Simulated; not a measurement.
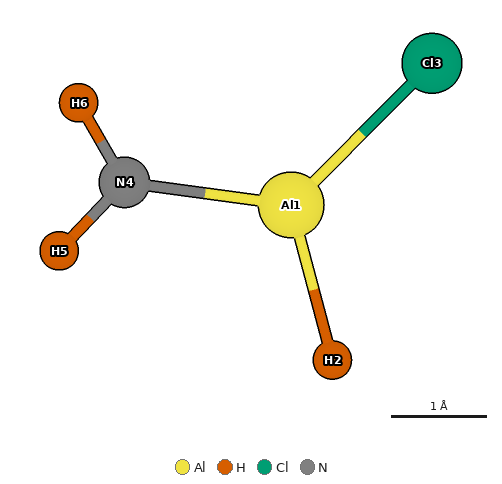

The starting structure (ball-and-stick view, seen at a tilt; atoms are numbered from 1 in the order of the input). Sticks mark near contacts.

Run report: AlNH3Cl, molecular dynamics (part 1 of 3)

- system: AlNH3Cl
- method: RKS PBE0-D4/def2-SVP

It belongs to a series of runs on one base structure; here: dynamics from the last frame of an earlier run. Figures and captions count atoms from 1; the log counts them from 0 in places.

Input:
```yaml
crystal:
  periodic: [false, false, false]
  atoms:
    - { symbol: Al, position_ang: [-0.071574, -0.253361, -0.164572] }
    - { symbol: H, position_ang: [-0.195753, -1.076352, 1.324733] }
    - { symbol: Cl, position_ang: [1.80826, 0.362194, -0.899023] }
    - { symbol: "N", position_ang: [-1.665154, 0.242489, -0.849373] }
    - { symbol: H, position_ang: [-2.566494, 0.212906, -0.382822] }
    - { symbol: H, position_ang: [-1.860445, 0.877493, -1.627434] }
basis:
  gaussian: { orbitals: def2-SVP }
hamiltonian:
  xc: pbe0
  dispersion: d4
md:
  timestep: 0.25
  n_steps: 250
  ensemble: nvt_langevin
  temperature: 200.0
  initial_velocities: maxwell_boltzmann
  seed: 516644
  friction: 0.005
```

Launch command:
```bash
dft run input.yaml --threads 1 --pin off --max-ram 2048MiB --backend cpu --events-out ev --progress --plain --runs-dir out
```

Output:
```
Engine: dft, aarch64-unknown-linux-gnu
Functional definition: PBE0
  parameter a = 0.25
  parameter kappa = 0.804
  parameter beta = 0.06672455060314922
  exchange = (1 - a)*pbe_x(kappa = kappa, mu = beta*pi^2/3) + a*exact_x
  correlation = pbe_c(beta = beta)
662 factors; integrals over basis functions are off by at most 3.6e-4 eV
mean field evaluation 1: about -20638.9746 eV, gradient 5.3e1 eV
mean field evaluation 2: about -20622.7519 eV, gradient 9.0e1 eV
mean field evaluation 4: about -20644.7902 eV, gradient 3.3e0 eV
mean field evaluation 8: about -20644.8253 eV, gradient 1.6e-1 eV
mean field evaluation 16: about -20644.8254 eV, gradient 4.5e-5 eV
mean field -20644.82539637 eV, -758.6833397514 hartree, gradient 4.5e-5 eV, S^2 0.000000; 0 other end points of the search recorded, 0 dependent functions left out
the calculation of the forces begins
reference -20644.82542273 eV, -758.6833407201 hartree; 20, 20 occupied and 45, 45 virtual orbitals, 662 factors
md step     0: t =     0.00 fs  T =   166.7 K  F+E_penalty+E_count = -20644.90693643 eV  E_kin = 0.129260 eV  (25 SCF iters)
these checks for a lower state are left out or cut short: starts, cluster_reference, orbital_swaps, neighbouring_geometries, increment
662 factors; integrals over basis functions are off by at most 3.7e-4 eV
mean field -20644.81485370 eV, -758.6829523153 hartree, gradient 9.5e-6 eV, S^2 0.000000; 0 other end points of the search recorded, 0 dependent functions left out
the calculation of the forces begins
reference -20644.81488007 eV, -758.6829532845 hartree; 20, 20 occupied and 45, 45 virtual orbitals, 662 factors
md step     1: t =     0.25 fs  T =   152.0 K  F+E_penalty+E_count = -20644.89646927 eV  E_kin = 0.117849 eV  (22 SCF iters)
[... from here on the SCF iterations and repeated set-up lines of each step are left out, up to the last step ...]
md step     2: t =     0.50 fs  T =   138.2 K  F+E_penalty+E_count = -20644.88513390 eV  E_kin = 0.107159 eV  (23 SCF iters)
md step     3: t =     0.75 fs  T =   117.7 K  F+E_penalty+E_count = -20644.87364021 eV  E_kin = 0.091262 eV  (23 SCF iters)
md step     4: t =     1.00 fs  T =    99.7 K  F+E_penalty+E_count = -20644.86288897 eV  E_kin = 0.077320 eV  (23 SCF iters)
md step     5: t =     1.25 fs  T =    87.9 K  F+E_penalty+E_count = -20644.85349120 eV  E_kin = 0.068144 eV  (23 SCF iters)
md step     6: t =     1.50 fs  T =    80.5 K  F+E_penalty+E_count = -20644.84594041 eV  E_kin = 0.062429 eV  (23 SCF iters)
md step     7: t =     1.75 fs  T =    73.7 K  F+E_penalty+E_count = -20644.84111619 eV  E_kin = 0.057173 eV  (22 SCF iters)
md step     8: t =     2.00 fs  T =    70.8 K  F+E_penalty+E_count = -20644.84017272 eV  E_kin = 0.054899 eV  (23 SCF iters)
md step     9: t =     2.25 fs  T =    73.3 K  F+E_penalty+E_count = -20644.84330029 eV  E_kin = 0.056836 eV  (23 SCF iters)
md step    10: t =     2.50 fs  T =    79.5 K  F+E_penalty+E_count = -20644.85004940 eV  E_kin = 0.061674 eV  (19 SCF iters)
md step    11: t =     2.75 fs  T =    89.8 K  F+E_penalty+E_count = -20644.86037191 eV  E_kin = 0.069676 eV  (23 SCF iters)
md step    12: t =     3.00 fs  T =    99.4 K  F+E_penalty+E_count = -20644.87388998 eV  E_kin = 0.077107 eV  (23 SCF iters)
md step    13: t =     3.25 fs  T =   127.8 K  F+E_penalty+E_count = -20644.89042497 eV  E_kin = 0.099119 eV  (22 SCF iters)
md step    14: t =     3.50 fs  T =   153.5 K  F+E_penalty+E_count = -20644.90960492 eV  E_kin = 0.119053 eV  (23 SCF iters)
md step    15: t =     3.75 fs  T =   171.9 K  F+E_penalty+E_count = -20644.93001422 eV  E_kin = 0.133321 eV  (23 SCF iters)
md step    16: t =     4.00 fs  T =   198.8 K  F+E_penalty+E_count = -20644.95058012 eV  E_kin = 0.154218 eV  (23 SCF iters)
md step    17: t =     4.25 fs  T =   222.9 K  F+E_penalty+E_count = -20644.97052903 eV  E_kin = 0.172890 eV  (23 SCF iters)
md step    18: t =     4.50 fs  T =   236.5 K  F+E_penalty+E_count = -20644.98866698 eV  E_kin = 0.183440 eV  (23 SCF iters)
md step    19: t =     4.75 fs  T =   260.4 K  F+E_penalty+E_count = -20645.00454407 eV  E_kin = 0.201931 eV  (23 SCF iters)
md step    20: t =     5.00 fs  T =   273.6 K  F+E_penalty+E_count = -20645.01774211 eV  E_kin = 0.212191 eV  (22 SCF iters)
md step    21: t =     5.25 fs  T =   282.0 K  F+E_penalty+E_count = -20645.02769292 eV  E_kin = 0.218733 eV  (26 SCF iters)
md step    22: t =     5.50 fs  T =   287.4 K  F+E_penalty+E_count = -20645.03434832 eV  E_kin = 0.222872 eV  (23 SCF iters)
md step    23: t =     5.75 fs  T =   283.3 K  F+E_penalty+E_count = -20645.03808058 eV  E_kin = 0.219704 eV  (23 SCF iters)
md step    24: t =     6.00 fs  T =   286.2 K  F+E_penalty+E_count = -20645.03934845 eV  E_kin = 0.221959 eV  (23 SCF iters)
md step    25: t =     6.25 fs  T =   292.0 K  F+E_penalty+E_count = -20645.03875691 eV  E_kin = 0.226447 eV  (23 SCF iters)
md step    26: t =     6.50 fs  T =   275.8 K  F+E_penalty+E_count = -20645.03710035 eV  E_kin = 0.213933 eV  (23 SCF iters)
md step    27: t =     6.75 fs  T =   263.2 K  F+E_penalty+E_count = -20645.03473115 eV  E_kin = 0.204140 eV  (23 SCF iters)
md step    28: t =     7.00 fs  T =   262.8 K  F+E_penalty+E_count = -20645.03235475 eV  E_kin = 0.203817 eV  (23 SCF iters)
md step    29: t =     7.25 fs  T =   255.2 K  F+E_penalty+E_count = -20645.03037623 eV  E_kin = 0.197945 eV  (23 SCF iters)
md step    30: t =     7.50 fs  T =   253.7 K  F+E_penalty+E_count = -20645.02886995 eV  E_kin = 0.196765 eV  (23 SCF iters)
md step    31: t =     7.75 fs  T =   258.5 K  F+E_penalty+E_count = -20645.02726596 eV  E_kin = 0.200507 eV  (23 SCF iters)
md step    32: t =     8.00 fs  T =   255.6 K  F+E_penalty+E_count = -20645.02489332 eV  E_kin = 0.198228 eV  (23 SCF iters)
md step    33: t =     8.25 fs  T =   253.4 K  F+E_penalty+E_count = -20645.02129831 eV  E_kin = 0.196496 eV  (23 SCF iters)
md step    34: t =     8.50 fs  T =   243.7 K  F+E_penalty+E_count = -20645.01605906 eV  E_kin = 0.189036 eV  (23 SCF iters)
md step    35: t =     8.75 fs  T =   246.0 K  F+E_penalty+E_count = -20645.00882283 eV  E_kin = 0.190754 eV  (23 SCF iters)
md step    36: t =     9.00 fs  T =   241.7 K  F+E_penalty+E_count = -20644.99918333 eV  E_kin = 0.187452 eV  (23 SCF iters)
md step    37: t =     9.25 fs  T =   224.7 K  F+E_penalty+E_count = -20644.98737394 eV  E_kin = 0.174243 eV  (23 SCF iters)
md step    38: t =     9.50 fs  T =   215.2 K  F+E_penalty+E_count = -20644.97406646 eV  E_kin = 0.166923 eV  (23 SCF iters)
md step    39: t =     9.75 fs  T =   194.4 K  F+E_penalty+E_count = -20644.96013639 eV  E_kin = 0.150801 eV  (22 SCF iters)
md step    40: t =    10.00 fs  T =   177.9 K  F+E_penalty+E_count = -20644.94714430 eV  E_kin = 0.137997 eV  (23 SCF iters)
md step    41: t =    10.25 fs  T =   169.8 K  F+E_penalty+E_count = -20644.93593012 eV  E_kin = 0.131711 eV  (23 SCF iters)
md step    42: t =    10.50 fs  T =   160.4 K  F+E_penalty+E_count = -20644.92736185 eV  E_kin = 0.124419 eV  (23 SCF iters)
md step    43: t =    10.75 fs  T =   149.9 K  F+E_penalty+E_count = -20644.92266345 eV  E_kin = 0.116277 eV  (23 SCF iters)
md step    44: t =    11.00 fs  T =   150.9 K  F+E_penalty+E_count = -20644.92206437 eV  E_kin = 0.117018 eV  (26 SCF iters)
md step    45: t =    11.25 fs  T =   157.0 K  F+E_penalty+E_count = -20644.92609570 eV  E_kin = 0.121749 eV  (23 SCF iters)
md step    46: t =    11.50 fs  T =   170.1 K  F+E_penalty+E_count = -20644.93501802 eV  E_kin = 0.131930 eV  (23 SCF iters)
md step    47: t =    11.75 fs  T =   185.4 K  F+E_penalty+E_count = -20644.94808576 eV  E_kin = 0.143783 eV  (23 SCF iters)
md step    48: t =    12.00 fs  T =   212.5 K  F+E_penalty+E_count = -20644.96444138 eV  E_kin = 0.164769 eV  (23 SCF iters)
md step    49: t =    12.25 fs  T =   250.9 K  F+E_penalty+E_count = -20644.98333200 eV  E_kin = 0.194607 eV  (23 SCF iters)
md step    50: t =    12.50 fs  T =   270.2 K  F+E_penalty+E_count = -20645.00307850 eV  E_kin = 0.209594 eV  (23 SCF iters)
md step    51: t =    12.75 fs  T =   288.0 K  F+E_penalty+E_count = -20645.02186231 eV  E_kin = 0.223370 eV  (22 SCF iters)
md step    52: t =    13.00 fs  T =   306.6 K  F+E_penalty+E_count = -20645.03862169 eV  E_kin = 0.237822 eV  (23 SCF iters)
md step    53: t =    13.25 fs  T =   325.4 K  F+E_penalty+E_count = -20645.05269306 eV  E_kin = 0.252383 eV  (23 SCF iters)
md step    54: t =    13.50 fs  T =   340.5 K  F+E_penalty+E_count = -20645.06327018 eV  E_kin = 0.264088 eV  (23 SCF iters)
md step    55: t =    13.75 fs  T =   347.5 K  F+E_penalty+E_count = -20645.06964322 eV  E_kin = 0.269543 eV  (23 SCF iters)
md step    56: t =    14.00 fs  T =   343.5 K  F+E_penalty+E_count = -20645.07165156 eV  E_kin = 0.266407 eV  (23 SCF iters)
md step    57: t =    14.25 fs  T =   332.2 K  F+E_penalty+E_count = -20645.06962042 eV  E_kin = 0.257624 eV  (23 SCF iters)
md step    58: t =    14.50 fs  T =   323.1 K  F+E_penalty+E_count = -20645.06436644 eV  E_kin = 0.250579 eV  (23 SCF iters)
md step    59: t =    14.75 fs  T =   312.9 K  F+E_penalty+E_count = -20645.05665258 eV  E_kin = 0.242692 eV  (23 SCF iters)
md step    60: t =    15.00 fs  T =   293.5 K  F+E_penalty+E_count = -20645.04703403 eV  E_kin = 0.227651 eV  (23 SCF iters)
md step    61: t =    15.25 fs  T =   275.9 K  F+E_penalty+E_count = -20645.03640427 eV  E_kin = 0.213939 eV  (23 SCF iters)
md step    62: t =    15.50 fs  T =   254.5 K  F+E_penalty+E_count = -20645.02594488 eV  E_kin = 0.197407 eV  (23 SCF iters)
md step    63: t =    15.75 fs  T =   251.2 K  F+E_penalty+E_count = -20645.01644696 eV  E_kin = 0.194831 eV  (23 SCF iters)
md step    64: t =    16.00 fs  T =   247.9 K  F+E_penalty+E_count = -20645.00841590 eV  E_kin = 0.192288 eV  (23 SCF iters)
md step    65: t =    16.25 fs  T =   246.6 K  F+E_penalty+E_count = -20645.00241567 eV  E_kin = 0.191274 eV  (23 SCF iters)
md step    66: t =    16.50 fs  T =   243.5 K  F+E_penalty+E_count = -20644.99793195 eV  E_kin = 0.188815 eV  (23 SCF iters)
md step    67: t =    16.75 fs  T =   241.8 K  F+E_penalty+E_count = -20644.99462357 eV  E_kin = 0.187567 eV  (26 SCF iters)
md step    68: t =    17.00 fs  T =   225.3 K  F+E_penalty+E_count = -20644.99231623 eV  E_kin = 0.174753 eV  (23 SCF iters)
md step    69: t =    17.25 fs  T =   228.1 K  F+E_penalty+E_count = -20644.99100048 eV  E_kin = 0.176929 eV  (22 SCF iters)
md step    70: t =    17.50 fs  T =   221.6 K  F+E_penalty+E_count = -20644.98975335 eV  E_kin = 0.171902 eV  (23 SCF iters)
md step    71: t =    17.75 fs  T =   214.7 K  F+E_penalty+E_count = -20644.98728609 eV  E_kin = 0.166524 eV  (23 SCF iters)
md step    72: t =    18.00 fs  T =   206.9 K  F+E_penalty+E_count = -20644.98332897 eV  E_kin = 0.160476 eV  (23 SCF iters)
md step    73: t =    18.25 fs  T =   202.0 K  F+E_penalty+E_count = -20644.97789578 eV  E_kin = 0.156665 eV  (23 SCF iters)
md step    74: t =    18.50 fs  T =   196.5 K  F+E_penalty+E_count = -20644.97112496 eV  E_kin = 0.152417 eV  (23 SCF iters)
md step    75: t =    18.75 fs  T =   180.7 K  F+E_penalty+E_count = -20644.96341208 eV  E_kin = 0.140143 eV  (23 SCF iters)
md step    76: t =    19.00 fs  T =   174.8 K  F+E_penalty+E_count = -20644.95510557 eV  E_kin = 0.135593 eV  (23 SCF iters)
md step    77: t =    19.25 fs  T =   171.7 K  F+E_penalty+E_count = -20644.94681797 eV  E_kin = 0.133153 eV  (22 SCF iters)
md step    78: t =    19.50 fs  T =   161.7 K  F+E_penalty+E_count = -20644.93937628 eV  E_kin = 0.125432 eV  (23 SCF iters)
md step    79: t =    19.75 fs  T =   153.4 K  F+E_penalty+E_count = -20644.93366218 eV  E_kin = 0.118963 eV  (23 SCF iters)
md step    80: t =    20.00 fs  T =   144.7 K  F+E_penalty+E_count = -20644.93066763 eV  E_kin = 0.112226 eV  (22 SCF iters)
md step    81: t =    20.25 fs  T =   147.7 K  F+E_penalty+E_count = -20644.93097214 eV  E_kin = 0.114533 eV  (22 SCF iters)
md step    82: t =    20.50 fs  T =   152.1 K  F+E_penalty+E_count = -20644.93463960 eV  E_kin = 0.117929 eV  (22 SCF iters)
md step    83: t =    20.75 fs  T =   154.9 K  F+E_penalty+E_count = -20644.94097233 eV  E_kin = 0.120137 eV  (22 SCF iters)
md step    84: t =    21.00 fs  T =   162.2 K  F+E_penalty+E_count = -20644.94968966 eV  E_kin = 0.125774 eV  (22 SCF iters)
md step    85: t =    21.25 fs  T =   169.2 K  F+E_penalty+E_count = -20644.96005870 eV  E_kin = 0.131191 eV  (22 SCF iters)
md step    86: t =    21.50 fs  T =   181.9 K  F+E_penalty+E_count = -20644.97119543 eV  E_kin = 0.141104 eV  (22 SCF iters)
md step    87: t =    21.75 fs  T =   189.8 K  F+E_penalty+E_count = -20644.98255198 eV  E_kin = 0.147199 eV  (23 SCF iters)
md step    88: t =    22.00 fs  T =   196.0 K  F+E_penalty+E_count = -20644.99320864 eV  E_kin = 0.151997 eV  (23 SCF iters)
md step    89: t =    22.25 fs  T =   215.9 K  F+E_penalty+E_count = -20645.00257207 eV  E_kin = 0.167463 eV  (23 SCF iters)
md step    90: t =    22.50 fs  T =   222.9 K  F+E_penalty+E_count = -20645.01019573 eV  E_kin = 0.172881 eV  (26 SCF iters)
md step    91: t =    22.75 fs  T =   239.3 K  F+E_penalty+E_count = -20645.01585481 eV  E_kin = 0.185557 eV  (23 SCF iters)
md step    92: t =    23.00 fs  T =   242.2 K  F+E_penalty+E_count = -20645.01957543 eV  E_kin = 0.187876 eV  (22 SCF iters)
md step    93: t =    23.25 fs  T =   238.3 K  F+E_penalty+E_count = -20645.02110890 eV  E_kin = 0.184783 eV  (23 SCF iters)
md step    94: t =    23.50 fs  T =   236.2 K  F+E_penalty+E_count = -20645.02050913 eV  E_kin = 0.183155 eV  (23 SCF iters)
md step    95: t =    23.75 fs  T =   236.5 K  F+E_penalty+E_count = -20645.01813065 eV  E_kin = 0.183401 eV  (23 SCF iters)
md step    96: t =    24.00 fs  T =   230.3 K  F+E_penalty+E_count = -20645.01418920 eV  E_kin = 0.178617 eV  (23 SCF iters)
md step    97: t =    24.25 fs  T =   223.5 K  F+E_penalty+E_count = -20645.00942251 eV  E_kin = 0.173308 eV  (23 SCF iters)
md step    98: t =    24.50 fs  T =   226.2 K  F+E_penalty+E_count = -20645.00446637 eV  E_kin = 0.175407 eV  (23 SCF iters)
md step    99: t =    24.75 fs  T =   212.2 K  F+E_penalty+E_count = -20644.99965589 eV  E_kin = 0.164583 eV  (23 SCF iters)
md step   100: t =    25.00 fs  T =   210.1 K  F+E_penalty+E_count = -20644.99549711 eV  E_kin = 0.162908 eV  (23 SCF iters)
md step   101: t =    25.25 fs  T =   195.1 K  F+E_penalty+E_count = -20644.99207857 eV  E_kin = 0.151326 eV  (22 SCF iters)
md step   102: t =    25.50 fs  T =   200.3 K  F+E_penalty+E_count = -20644.98966265 eV  E_kin = 0.155341 eV  (23 SCF iters)
md step   103: t =    25.75 fs  T =   200.6 K  F+E_penalty+E_count = -20644.98842510 eV  E_kin = 0.155565 eV  (23 SCF iters)
md step   104: t =    26.00 fs  T =   196.4 K  F+E_penalty+E_count = -20644.98832930 eV  E_kin = 0.152302 eV  (23 SCF iters)
md step   105: t =    26.25 fs  T =   197.7 K  F+E_penalty+E_count = -20644.98904514 eV  E_kin = 0.153313 eV  (22 SCF iters)
md step   106: t =    26.50 fs  T =   199.0 K  F+E_penalty+E_count = -20644.98999445 eV  E_kin = 0.154368 eV  (22 SCF iters)
md step   107: t =    26.75 fs  T =   199.3 K  F+E_penalty+E_count = -20644.99099012 eV  E_kin = 0.154574 eV  (22 SCF iters)
md step   108: t =    27.00 fs  T =   203.9 K  F+E_penalty+E_count = -20644.99194725 eV  E_kin = 0.158108 eV  (23 SCF iters)
md step   109: t =    27.25 fs  T =   197.3 K  F+E_penalty+E_count = -20644.99271176 eV  E_kin = 0.153010 eV  (23 SCF iters)
md step   110: t =    27.50 fs  T =   199.2 K  F+E_penalty+E_count = -20644.99349839 eV  E_kin = 0.154456 eV  (23 SCF iters)
md step   111: t =    27.75 fs  T =   196.1 K  F+E_penalty+E_count = -20644.99440304 eV  E_kin = 0.152112 eV  (23 SCF iters)
md step   112: t =    28.00 fs  T =   190.2 K  F+E_penalty+E_count = -20644.99573147 eV  E_kin = 0.147541 eV  (22 SCF iters)
md step   113: t =    28.25 fs  T =   190.4 K  F+E_penalty+E_count = -20644.99799240 eV  E_kin = 0.147690 eV  (26 SCF iters)
md step   114: t =    28.50 fs  T =   188.2 K  F+E_penalty+E_count = -20645.00137906 eV  E_kin = 0.145971 eV  (22 SCF iters)
md step   115: t =    28.75 fs  T =   202.4 K  F+E_penalty+E_count = -20645.00614969 eV  E_kin = 0.157004 eV  (22 SCF iters)
md step   116: t =    29.00 fs  T =   208.6 K  F+E_penalty+E_count = -20645.01254701 eV  E_kin = 0.161781 eV  (22 SCF iters)
md step   117: t =    29.25 fs  T =   213.2 K  F+E_penalty+E_count = -20645.02059285 eV  E_kin = 0.165353 eV  (23 SCF iters)
md step   118: t =    29.50 fs  T =   226.7 K  F+E_penalty+E_count = -20645.03003765 eV  E_kin = 0.175838 eV  (23 SCF iters)
md step   119: t =    29.75 fs  T =   240.5 K  F+E_penalty+E_count = -20645.04032019 eV  E_kin = 0.186502 eV  (23 SCF iters)
md step   120: t =    30.00 fs  T =   254.7 K  F+E_penalty+E_count = -20645.05032992 eV  E_kin = 0.197499 eV  (23 SCF iters)
md step   121: t =    30.25 fs  T =   258.3 K  F+E_penalty+E_count = -20645.05913398 eV  E_kin = 0.200316 eV  (23 SCF iters)
md step   122: t =    30.50 fs  T =   275.3 K  F+E_penalty+E_count = -20645.06620679 eV  E_kin = 0.213476 eV  (23 SCF iters)
md step   123: t =    30.75 fs  T =   290.3 K  F+E_penalty+E_count = -20645.07076085 eV  E_kin = 0.225132 eV  (22 SCF iters)
md step   124: t =    31.00 fs  T =   292.4 K  F+E_penalty+E_count = -20645.07254484 eV  E_kin = 0.226799 eV  (23 SCF iters)
md step   125: t =    31.25 fs  T =   285.1 K  F+E_penalty+E_count = -20645.07188809 eV  E_kin = 0.221135 eV  (23 SCF iters)
md step   126: t =    31.50 fs  T =   282.3 K  F+E_penalty+E_count = -20645.06889706 eV  E_kin = 0.218935 eV  (23 SCF iters)
md step   127: t =    31.75 fs  T =   278.6 K  F+E_penalty+E_count = -20645.06330364 eV  E_kin = 0.216082 eV  (23 SCF iters)
md step   128: t =    32.00 fs  T =   260.6 K  F+E_penalty+E_count = -20645.05534290 eV  E_kin = 0.202101 eV  (23 SCF iters)
md step   129: t =    32.25 fs  T =   242.8 K  F+E_penalty+E_count = -20645.04577521 eV  E_kin = 0.188275 eV  (22 SCF iters)
md step   130: t =    32.50 fs  T =   224.4 K  F+E_penalty+E_count = -20645.03537925 eV  E_kin = 0.173998 eV  (23 SCF iters)
md step   131: t =    32.75 fs  T =   211.8 K  F+E_penalty+E_count = -20645.02484111 eV  E_kin = 0.164285 eV  (23 SCF iters)
md step   132: t =    33.00 fs  T =   194.1 K  F+E_penalty+E_count = -20645.01463557 eV  E_kin = 0.150531 eV  (23 SCF iters)
md step   133: t =    33.25 fs  T =   179.5 K  F+E_penalty+E_count = -20645.00529239 eV  E_kin = 0.139180 eV  (23 SCF iters)
```

Run time: the PBE0-D4/def2-SVP dynamics run behind this (6 atoms in its input) needed 6.4 min of wall time on one thread of Arm Neoverse V2, with a peak memory of 0.11 GiB. The host was shared with other jobs. The program was a development build.
